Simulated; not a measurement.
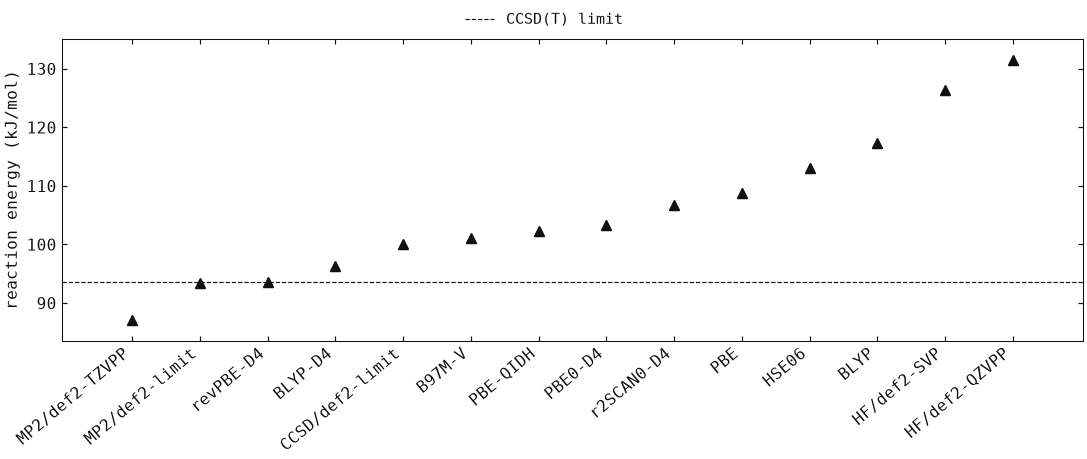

Electronic reaction energy of SnNH₂Br ([NH2][Sn][Br]) [singlet] + Si₂NH₇ ([SiH3]N[SiH3]) → SnSi₂N₂H₈ ([NH2][Sn][N]([SiH3])[SiH3]) [singlet] + HBr (Br) (SMILES in brackets) at several levels (functionals in def2-TZVPP unless a basis is named), isolated molecules at PBE0-D4 triple-zeta geometries, minima by their frequencies, no zero-point or thermal terms. The line is frozen-core CCSD(T) at the basis limit (MP2 extrapolated from triple and quadruple zeta, plus CCSD(T) less MP2 in a smaller set). PBE-QIDH holds a correlation term that converges slowly with the basis, so part of the distance to the limit is basis error. No dispersion term is added to PBE-QIDH, PBE, HSE06 and BLYP. The distance of MP2/def2-TZVPP and HF/def2-SVP to the limit includes basis error. Core potentials past Kr. The limit lies 6.3 kJ/mol from CCSD(T)/def2-TZVPP, so the line itself is uncertain by a part of that.

> What do zero-point energy and temperature add?

Zero-point change −11.7 kJ/mol; at 298.15 K and 1 bar the CCSD(T) limit plus thermal terms gives an enthalpy of reaction of 84.3 and a free energy of 96.3 kJ/mol (harmonic PBE0-D4 modes, ideal gas).

> What range do the values span, the line included?

From 87.1 kJ/mol (MP2/def2-TZVPP) to 131.5 kJ/mol (HF/def2-QZVPP).

Known limits of this run: no scalar relativity up to krypton; outer-core shells are correlated without core-valence functions, which makes the correlated values less sure; spin-orbit coupling is left out, and with Sn it can shift these values; one conformer of each flexible molecule.
